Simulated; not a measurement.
# BeSe2: from a guess to a relaxed structure, part 2 of 2

Where does this trial cell of BeSe2 go when cell and atoms are let free?

DFT PBE, scalar-relativistic, plane waves, PAW. Earlier steps stand in the parts before.

**4. Another rough relaxation**

The end of the coarse run is made exact in the group found at a tolerance of 0.06 Å and reduced to its primitive cell.

Contents of input.yaml:

```yaml
crystal:
  lattice:
    - [0.0, 3.163889776, 3.163889776]
    - [3.163889776, 0.0, 3.163889776]
    - [3.163889776, 3.163889776, 0.0]
  atoms:
    - { symbol: Be, position: [0.75, 0.75, 0.75] }
    - { symbol: Se, position: [0.25, 0.25, 0.25] }
    - { symbol: Se, position: [0.0, 0.0, 0.0] }
basis:
  ecutwfc: 420
kpoints:
  mp_grid: { grid: [6, 6, 6] }
hamiltonian:
  xc: pbe
scf:
  occupations: { method: gaussian, width: 0.1 }
  lower_state_search: "off"
output:
  forces: true
  stress: true
  eigenvalues: true
relax:
  adjacent_minimum: "off"
  f_tol: 0.04
  max_steps: 70
  cell: { stress_tol: 0.4 }
```

Command:

```
> dft run input.yaml --threads 1 --pin off --max-ram 2048MiB --backend cpu --events-out ev --progress --plain --runs-dir out
```

The log of the run, cut to the lines that bear on the results:

```text
[...]
relax step   4: F+E_penalty+E_count = -11028.48655854 eV  Δ(F+E_penalty+E_count) = +1.323e-4 eV  max|allowed force component| = 1.205e-16 eV/Å  Δτ_max = 0.0000 Å  P = -0.030 GPa  Ω = 61.615 Å³  stress off target by 2.97e-2 GPa  SCF on the basis re-selected at this cell (its energy is not [...]
SCF converged after 3 iterations
Free energy (F): -11028.486559 eV
[...]
E sigma→0 (E₀):  -11028.481574 eV
Entropy (-TS):   -0.009968 eV (-3.323 meV/atom)
Fermi energy:    8.006619 eV
[...]
--- Forces (eV/Å), atoms counted from 1 ---
  atom   1  Be     0.00000000     0.00000000     0.00000000
  atom   2  Se    -0.00000000    -0.00000000    -0.00000000
  atom   3  Se     0.00000000     0.00000000     0.00000000
[...]
--- Stress (GPa, compression-positive) ---
       -0.029732      -0.000000      -0.000000
       -0.000000      -0.029732       0.000000
       -0.000000       0.000000      -0.029732
  P = ⅓ Tr σ = -0.0297 GPa (-0.297 kbar)
--- Band table (eV; the first three rows and the last of 16) ---
[... band rows left out ...]
[...]
--- Relaxed structure (3 steps of the walk, 3 accepted, 1 SCFs on fresh bases) ---
  F+E_penalty+E_count = -11028.48655854 eV   max|allowed force component| = 1.205e-16 eV/Å   (the final SCF, on the basis selected at the relaxed cell)
  cell:  # Å, volume = 61.6146 Å³
    - [5.6049092361851485e-34, 3.134857934615512, 3.134857934615512]
    - [3.134857934615512, 1.2636522641581064e-32, 3.134857934615512]
    - [3.134857934615512, 3.134857934615512, 1.441990285309452e-32]
  atoms:
    - { symbol: Be, position: [0.7500000000000001, 0.7500000000000001, 0.7500000000000001] }
    - { symbol: Se, position: [0.24999999999999997, 0.24999999999999997, 0.24999999999999997] }
    - { symbol: Se, position: [-1.5843686144924317e-33, 2.0240013143515905e-33, 1.0551184796619822e-33] }
```

Wall time 14 s (1 thread of Intel Xeon Platinum 8488C (Sapphire Rapids), shared host); peak memory 0.4 GiB.

**5. Final relaxation**

The end of the coarse run is made exact in the group found at a tolerance of 0.06 Å and reduced to its primitive cell.

Contents of input.yaml:

```yaml
crystal:
  lattice:
    - [0.0, 3.1348579346, 3.1348579346]
    - [3.1348579346, 0.0, 3.1348579346]
    - [3.1348579346, 3.1348579346, 0.0]
  atoms:
    - { symbol: Be, position: [0.25, 0.25, 0.25] }
    - { symbol: Se, position: [0.75, 0.75, 0.75] }
    - { symbol: Se, position: [0.0, 0.0, 0.0] }
basis:
  ecutwfc: 420
kpoints:
  mp_grid: { grid: [12, 12, 12] }
hamiltonian:
  xc: pbe
scf:
  occupations: { method: gaussian, width: 0.1 }
output:
  forces: true
  stress: true
  eigenvalues: true
  write_density: true
  write_potential: true
  elf: true
  volumetric_format: npy
relax:
  adjacent_minimum: "off"
  f_tol: 0.01
  max_steps: 80
  cell: { stress_tol: 0.05 }
```

Command:

```
> dft run input.yaml --threads 1 --pin off --max-ram 2048MiB --backend cpu --events-out ev --progress --plain --runs-dir out
```

The log of the run:

```text
Warning: RAYON_NUM_THREADS=1 ignored (pool sized by the plan → 1); use --threads N
Engine: dft, x86_64-unknown-linux-gnu
Pseudopotentials: kind: paw
Pseudopotential: Be, paw, valence charge 2, recommended cutoff 420 eV (normal), Be.paw
Pseudopotential: Se, paw, valence charge 16, recommended cutoff 420 eV (normal), Se.paw
Functional definition: PBE
  parameter kappa = 0.804
  parameter beta = 0.06672455060314922
  exchange = pbe_x(kappa = kappa, mu = beta*pi^2/3)
  correlation = pbe_c(beta = beta)
Crystal: 3 atoms, lattice volume = 61.615 Å³
Basis set: ecut = 420 eV, 1243 PW (Γ), exchange–correlation on 60×60×60 points (8 copies of the dense FFT grid, shifted against one another)
Bands: 21, of which v1, the nominal top of the filled ones, is band 17 counted from 1 (16 counted from 0)
Symmetry: 24 space group operations
Space group: F-43m (ITA 216), of the structure as read, at distance tolerance 3.9e-5 Å
k-points: 72 of 1728 (time reversal used)
Non-local potential: Be, projectors of the file, l = 0: 2, l = 1: 2, l = 2: 1
Non-local potential: Se, projectors of the file, l = 0: 2, l = 1: 2, l = 2: 3, l = 3: 1
PAW form: soft (Blöchl's): semilocal exchange-correlation on the pseudo side does not see the compensation charge
PAW one-centre angular grid: Be, 110 points (default); XC on 64 Gauss nodes
PAW one-centre angular grid: Se, 590 points (default); XC on 64 Gauss nodes
Initial density: superposition of atomic densities (neutral atoms: chi_scale 0, normalization atom), corrected by the library's trained network
Initial wavefunctions: pseudopotential atomic-orbital guess
Functional: x = pbe(κ = 0.804, μ = 0.2195149727645171), c = pbe(β = 0.06672455060314922)
SCF iter   1: F=—  HF=-11028.474147 eV  |F-HF|=—  |Δ(HF+E_count)|=         —  Δρ=4.22e-3  dr2=2.46e-2  ethr=1.77e-3  ⟨swp⟩=5.9  Hψ=6914  notcnv=0
preconditioner: auto → LDOS  [metal: Δε(μ)=0.012 eV  Ē_g=8.960 eV  σ=0.100 eV  W_gap=0.07  n_scr=14 (ndim 8)  ℏωp=17.7 eV  f_vac=0.043  D(μ)=2.55/eV (n_scr^D=14)  β→1.0]
SCF iter   2: F=—  HF=-11028.468043 eV  |F-HF|=—  |Δ(HF+E_count)|=   6.10e-3  Δρ=1.71e-3  dr2=4.17e-3  ethr=7.24e-5  ⟨swp⟩=1.0  Hψ=2089  notcnv=0
SCF iter   3: F=—  HF=-11028.467019 eV  |F-HF|=—  |Δ(HF+E_count)|=   1.02e-3  Δρ=2.72e-4  dr2=1.10e-4  ethr=1.23e-5  ⟨swp⟩=2.0  Hψ=1865  notcnv=0
SCF iter   4: F=—  HF=-11028.466976 eV  |F-HF|=—  |Δ(HF+E_count)|=   4.29e-5  Δρ=9.20e-5  dr2=6.46e-6  ethr=3.22e-7  ⟨swp⟩=2.0  Hψ=2737  notcnv=0
SCF iter   5: F=—  HF=-11028.466964 eV  |F-HF|=—  |Δ(HF+E_count)|=   1.23e-5  Δρ=3.28e-5  dr2=9.23e-7  ethr=1.90e-8  ⟨swp⟩=2.0  Hψ=2737  notcnv=0
SCF iter   6: F=-11028.466964 eV  HF=-11028.466964 eV  |F-HF|=5.08e-8  |Δ(HF+E_count)|=   1.46e-7  Δρ=6.82e-6  dr2=6.32e-8  ethr=2.94e-10  ⟨swp⟩=6.4  Hψ=9271  notcnv=0
SCF 1 converged in 6 iterations: F = -11028.466964 eV  dr2 = 6.32e-8
relax step   1: F+E_penalty+E_count = -11028.46696401 eV  Δ(F+E_penalty+E_count) = +0.000e0 eV  max|allowed force component| = 1.850e-17 eV/Å  Δτ_max = 0.0000 Å  P = +0.154 GPa  Ω = 61.615 Å³  (6 SCF iters, dr2 threshold 1.00e-7 eV, accepted)
Crystal: 3 atoms, lattice volume = 61.868 Å³
Initial density: handed on by an earlier stage of this run
Initial wavefunctions: those handed on with the density
iter 1 solved again at ethr=1.02e-7 eV; its pass at ethr=3.10e-3 eV (dr2=3.46e-5 eV) is discarded
SCF iter   1: F=—  HF=-11028.467024 eV  |F-HF|=—  |Δ(HF+E_count)|=         —  Δρ=1.58e-4  dr2=3.41e-5  ethr=1.02e-7  ⟨swp⟩=2.1  Hψ=7801  notcnv=0
preconditioner: auto → LDOS  [metal: Δε(μ)=0.010 eV  Ē_g=8.927 eV  σ=0.100 eV  W_gap=0.06  n_scr=14 (ndim 8)  ℏωp=17.7 eV  f_vac=0.047  D(μ)=2.63/eV (n_scr^D=14)  β→1.0]
SCF iter   2: F=—  HF=-11028.467015 eV  |F-HF|=—  |Δ(HF+E_count)|=   9.96e-6  Δρ=5.81e-5  dr2=4.70e-6  ethr=1.00e-7  ⟨swp⟩=2.0  Hψ=1705  notcnv=0
SCF iter   3: F=—  HF=-11028.467014 eV  |F-HF|=—  |Δ(HF+E_count)|=   4.85e-7  Δρ=1.58e-5  dr2=2.60e-7  ethr=1.38e-8  ⟨swp⟩=2.0  Hψ=2732  notcnv=0
SCF iter   4: F=—  HF=-11028.467014 eV  |F-HF|=—  |Δ(HF+E_count)|=   3.06e-7  Δρ=8.71e-6  dr2=1.10e-7  ethr=1.74e-10  ⟨swp⟩=9.5  Hψ=13324  notcnv=0
SCF iter   5: F=-11028.467014 eV  HF=-11028.467014 eV  |F-HF|=6.42e-9  |Δ(HF+E_count)|=   3.17e-8  Δρ=2.32e-6  dr2=7.67e-9  ethr=1.74e-10  ⟨swp⟩=7.3  Hψ=9178  notcnv=0
SCF 2 converged in 5 iterations: F = -11028.467014 eV  dr2 = 7.67e-9
relax step   2: F+E_penalty+E_count = -11028.46701367 eV  Δ(F+E_penalty+E_count) = -4.966e-5 eV  max|allowed force component| = 8.712e-17 eV/Å  Δτ_max = 0.0000 Å  P = -0.065 GPa  Ω = 61.868 Å³  energy of the carried Pulay correction = -1.978e-5 eV  (5 SCF iters, dr2 threshold 5.92e-8 eV, accepted)
Crystal: 3 atoms, lattice volume = 61.792 Å³
iter 1 solved again at ethr=8.18e-9 eV; its pass at ethr=3.10e-3 eV (dr2=2.78e-6 eV) is discarded
SCF iter   1: F=—  HF=-11028.467037 eV  |F-HF|=—  |Δ(HF+E_count)|=         —  Δρ=4.55e-5  dr2=2.74e-6  ethr=8.18e-9  ⟨swp⟩=2.1  Hψ=7807  notcnv=0
preconditioner: auto → LDOS  [metal: Δε(μ)=0.009 eV  Ē_g=8.931 eV  σ=0.100 eV  W_gap=0.05  n_scr=14 (ndim 8)  ℏωp=17.7 eV  f_vac=0.046  D(μ)=2.62/eV (n_scr^D=14)  β→1.0]
SCF iter   2: F=—  HF=-11028.467035 eV  |F-HF|=—  |Δ(HF+E_count)|=   1.83e-6  Δρ=1.59e-5  dr2=3.41e-7  ethr=8.07e-9  ⟨swp⟩=2.1  Hψ=1796  notcnv=0
SCF iter   3: F=—  HF=-11028.467035 eV  |F-HF|=—  |Δ(HF+E_count)|=   2.48e-8  Δρ=5.10e-6  dr2=2.51e-8  ethr=1.00e-9  ⟨swp⟩=2.0  Hψ=2746  notcnv=0
SCF iter   4: F=-11028.467035 eV  HF=-11028.467035 eV  |F-HF|=8.08e-9  |Δ(HF+E_count)|=   3.70e-8  Δρ=2.65e-6  dr2=1.02e-8  ethr=3.09e-11  ⟨swp⟩=7.9  Hψ=9802  notcnv=0
SCF 3 converged in 4 iterations: F = -11028.467035 eV  dr2 = 1.02e-8
relax step   3: F+E_penalty+E_count = -11028.46703493 eV  Δ(F+E_penalty+E_count) = -2.125e-5 eV  max|allowed force component| = 1.049e-16 eV/Å  Δτ_max = 0.0000 Å  P = -0.001 GPa  Ω = 61.792 Å³  energy of the carried Pulay correction = -1.391e-5 eV  (4 SCF iters, dr2 threshold 1.05e-8 eV, accepted)
Initial wavefunctions: pseudopotential atomic-orbital guess (no wavefunctions were taken with the density)
iter 1 solved again at ethr=5.32e-7 eV; its pass at ethr=3.10e-3 eV (dr2=1.81e-4 eV) is discarded
SCF iter   1: F=—  HF=-11028.467049 eV  |F-HF|=—  |Δ(HF+E_count)|=         —  Δρ=3.27e-6  dr2=1.43e-8  ethr=5.32e-7  ⟨swp⟩=2.1  Hψ=9981  notcnv=0
eigensolver tolerance schedule: the retry pair's looser diagonalisation over-reported the residual by 12637.09 of it (diagonalisation noise at an unbounded share of the residual, at the tolerance the schedule requests for it); recorded, not acted on — ethr = c·dr2/N_el stays at c = 1.0e-1
preconditioner: auto → LDOS  [metal: Δε(μ)=0.009 eV  Ē_g=8.932 eV  σ=0.100 eV  W_gap=0.05  n_scr=14 (ndim 8)  ℏωp=17.7 eV  f_vac=0.046  D(μ)=2.62/eV (n_scr^D=14)  β→1.0]
SCF iter   2: F=—  HF=-11028.467048 eV  |F-HF|=—  |Δ(HF+E_count)|=   8.51e-7  Δρ=1.54e-6  dr2=2.17e-9  ethr=4.21e-11  ⟨swp⟩=3.1  Hψ=3308  notcnv=0
SCF iter   3: F=—  HF=-11028.467048 eV  |F-HF|=—  |Δ(HF+E_count)|=  4.75e-10  Δρ=7.38e-7  dr2=7.59e-10  ethr=6.38e-12  ⟨swp⟩=2.0  Hψ=2746  notcnv=0
SCF iter   4: F=—  HF=-11028.467048 eV  |F-HF|=—  |Δ(HF+E_count)|=  2.60e-10  Δρ=3.72e-7  dr2=1.72e-10  ethr=2.23e-12  ⟨swp⟩=2.1  Hψ=2535  notcnv=0
SCF iter   5: F=—  HF=-11028.467048 eV  |F-HF|=—  |Δ(HF+E_count)|=  2.55e-11  Δρ=1.76e-7  dr2=3.11e-11  ethr=1.00e-12  ⟨swp⟩=1.1  Hψ=1522  notcnv=0
SCF iter   6: F=-11028.467048 eV  HF=-11028.467048 eV  |F-HF|=0.00e0  |Δ(HF+E_count)|=  5.46e-12  Δρ=2.31e-8  dr2=4.61e-13  ethr=1.00e-12  ⟨swp⟩=5.0  Hψ=6581  notcnv=0
SCF 4 converged in 6 iterations: F = -11028.467048 eV  dr2 = 4.61e-13
relax step   4: F+E_penalty+E_count = -11028.46704799 eV  Δ(F+E_penalty+E_count) = -1.307e-5 eV  max|allowed force component| = 1.095e-16 eV/Å  Δτ_max = 0.0000 Å  P = -0.000 GPa  Ω = 61.792 Å³  stress off target by 4.95e-4 GPa  SCF on the basis re-selected at this cell (its energy is not comparable with the rows above)  (6 SCF iters)
basis re-selected at this cell: Δ(F+E_penalty+E_count) = -1.307e-5 eV, ΔP = +0.000 GPa vs the last step (what re-selecting the basis moved, of the pressure what is left beyond the Pulay correction that the steps carried, after the strain that the cell walked since its last selection, with what the two solves' SCF thresholds leave and, on support functions, any second-order correction that the steps lacked; it is no measure of the basis error at this ecutwfc). This SCF's stress stands 4.95e-4 GPa from its target on what of the cell is left free (relax.cell.stress_tol is 5.00e-2 GPa) and its largest allowed force component is 1.09e-16 eV/Å (relax.f_tol is 1.00e-2 eV/Å): within both
SCF converged after 6 iterations
Free energy (F): -11028.467048 eV
Harris-Foulkes:  -11028.467048 eV  (|F-HF|=0.00e0)
Internal energy: -11028.453953 eV  (E = F + TS)
E sigma→0 (E₀):  -11028.460500 eV
Entropy (-TS):   -0.013095 eV (-4.365 meV/atom)
Fermi energy:    8.057683 eV
--- Per-component energies (eV) ---
  E_band       = -784.921411
  E_kinetic    = 249.639211
  E_local      = -5252.578311  (includes V_loc(G=0)·N_el)
  E_nonlocal   = -1183.704233
  E_hartree    = 2590.931117
  E_xc         = -224.988317
  E_vxc        = -213.051085  (∫ρ·V_xc dr)
  E_paw        = -3883.667283  (= ΣΔE_a)
  E_vpaw       = 432.911916  (= ΣTr[D̂ρ^β])
  E_aug_tail   = -0.001161  (compensation charges beyond the density's cutoff)
  E_ewald      = -3324.084977
  E_smearing   = -0.013095  (= −TS)
  E_closure    = -0.000000  (closes the sum)
  Σ components = -11028.467048   (vs F -11028.467048, Δ=0.00e0)
--- Forces (eV/Å), atoms counted from 1 ---
  atom   1  Be    -0.00000000    -0.00000000    -0.00000000
  atom   2  Se     0.00000000     0.00000000     0.00000000
  atom   3  Se    -0.00000000    -0.00000000    -0.00000000
  max |Σ_I F_I| component: 1.85e-17 eV/Å
--- Stress (GPa, compression-positive) ---
       -0.000495      -0.000000      -0.000000
       -0.000000      -0.000495       0.000000
       -0.000000       0.000000      -0.000495
  P = ⅓ Tr σ = -0.0005 GPa (-0.005 kbar)
--- Band table (eV; the first three rows and the last of 72) ---
  k-point 0: bands = ["-40.7833", "-40.7833", "-40.7833", "-40.7832", "-40.7832", "-40.1455", "-40.1455", "-40.1455", "-40.1429", "-40.1429", "-7.8067", "-2.2717", "4.1945", "4.1945", "4.1945", "6.0982", "6.0982", "6.0982", "7.7348", "12.0344", "12.0344"]
  k-point 1: bands = ["-40.7833", "-40.7833", "-40.7833", "-40.7832", "-40.7832", "-40.1455", "-40.1455", "-40.1455", "-40.1429", "-40.1429", "-7.7570", "-2.3971", "4.0288", "4.0960", "4.0960", "6.1078", "6.2274", "6.2274", "8.1582", "11.8277", "11.8277"]
  k-point 2: bands = ["-40.7833", "-40.7833", "-40.7833", "-40.7832", "-40.7832", "-40.1455", "-40.1455", "-40.1455", "-40.1429", "-40.1429", "-7.6120", "-2.7397", "3.6079", "3.8774", "3.8774", "6.3950", "6.5154", "6.5154", "8.9888", "11.5218", "11.5218"]
  k-point 71: bands = ["-40.7834", "-40.7834", "-40.7832", "-40.7831", "-40.7831", "-40.1457", "-40.1453", "-40.1453", "-40.1429", "-40.1429", "-5.8526", "-5.3151", "1.5945", "1.9220", "5.5123", "6.4263", "7.4725", "8.8985", "11.2728", "11.5119", "12.8098"]
--- Relaxed structure (3 steps of the walk, 3 accepted, 1 SCFs on fresh bases) ---
  F+E_penalty+E_count = -11028.46704799 eV   max|allowed force component| = 1.095e-16 eV/Å   (the final SCF, on the basis selected at the relaxed cell)
  cell:  # Å, volume = 61.7925 Å³
    - [4.993464592237678e-33, 3.1378716076787225, 3.1378716076787225]
    - [3.1378716076787225, 7.643058049343384e-33, 3.1378716076787225]
    - [3.1378716076787225, 3.1378716076787225, 8.764039896580414e-33]
  atoms:
    - { symbol: Be, position: [0.24999999999999997, 0.24999999999999997, 0.24999999999999997] }
    - { symbol: Se, position: [0.75, 0.75, 0.75] }
    - { symbol: Se, position: [4.14906022943104e-35, -2.0020015554349765e-34, -7.114198388253225e-35] }
```

Run time: 66 s. Hardware: 1 thread of Intel Xeon Platinum 8488C (Sapphire Rapids), shared host; peak memory 0.48 GiB.

Relaxation path:

| step | E - E(step 1) (eV/cell) | largest force component (eV/Å) | pressure (GPa) | volume (Å³) |
| --- | --- | --- | --- | --- |
| 1 | 0.0000 | 0.0000 | 0.15 | 61.61 |
| 2 | -0.0001 | 0.0000 | -0.06 | 61.87 |
| 3 | -0.0001 | 0.0000 | 0.00 | 61.79 |
| 4 | -0.0001 | 0.0000 | 0.00 | 61.79 |

Step 1 is the start. Step 4 repeats the geometry before it on a plane-wave basis chosen anew for that cell, so its energy need not be comparable with the rows above.

Lengths and angles in the start's conventional setting:

|  | before | after | change |
| --- | --- | --- | --- |
| a (Å) | 6.270 | 6.276 | +0.1 % |
| b (Å) | 6.270 | 6.276 | +0.1 % |
| c (Å) | 6.270 | 6.276 | +0.1 % |
| volume (Å³/atom) | 20.54 | 20.60 | +0.3 % |
| shortest distance (Å) | 2.715 | 2.717 | +0.1 % |
| space group (0.01 Å) | F-43m | F-43m | same |

The run keeps the 24 symmetry operations of the start, so it could not have lowered the symmetry.

Axes a, b and c in the maps are those of this run's conventional cell (a, b, c = 6.276, 6.276, 6.276 Å).

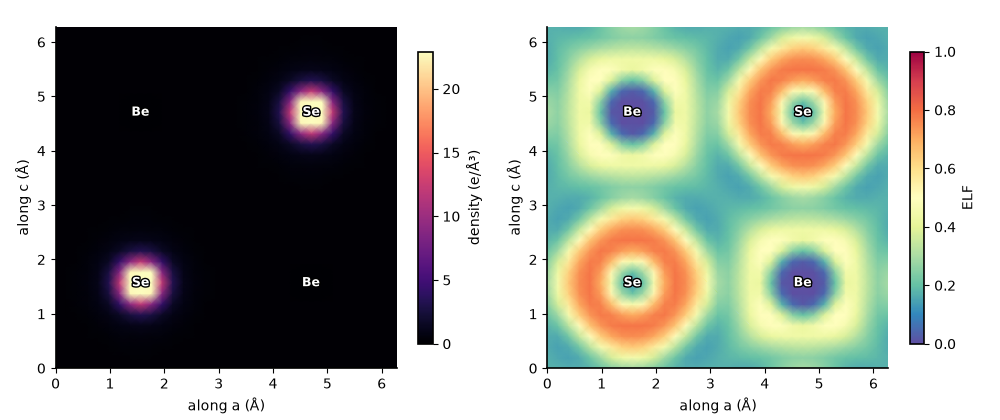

Density (left) and ELF (right) in a lattice plane of the grid's cell (edges 6.28 and 6.28 Å, at 0.250 of the third edge), which holds Be and Se. Only atoms in the plane are labelled; the density scale stops at 22.92 e/Å³. Both are smooth fields of the valence electrons: close to the nuclei they are not physical.

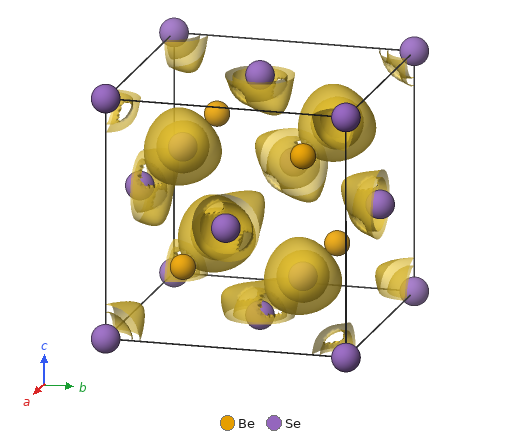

Surface of ELF = 0.75, drawn in one cell.

Outside the cores ELF peaks at 0.81 in the shell around Se, 0.8 Å from Se.

**6. Summary of results**

This closing draws on all 2 parts. Changes of volume or cell count from the first structure of part 1.

| quantity | value |
| --- | --- |
| symmetry at the end (tolerance 0.05 Å) | space group F-43m (No. 216) |
| conventional cell | a = 6.276 Å, b = 6.276 Å, c = 6.276 Å, α = 90.00°, β = 90.00°, γ = 90.00° |
| volume | 20.60 Å³/atom |
| energy over the elements | +0.82 eV/atom |
| gap on the mesh | none (metal) |

In words: The space group F-43m (No. 216) is kept, and the volume per atom shrinks by 20.2 % from the first guess. With a positive formation energy it can't be a ground state. No finished test with a distortion of lower symmetry is shown, so the end may be a saddle point. The final runs have no spin polarisation, so no magnetic state was tried and one may lie lower.
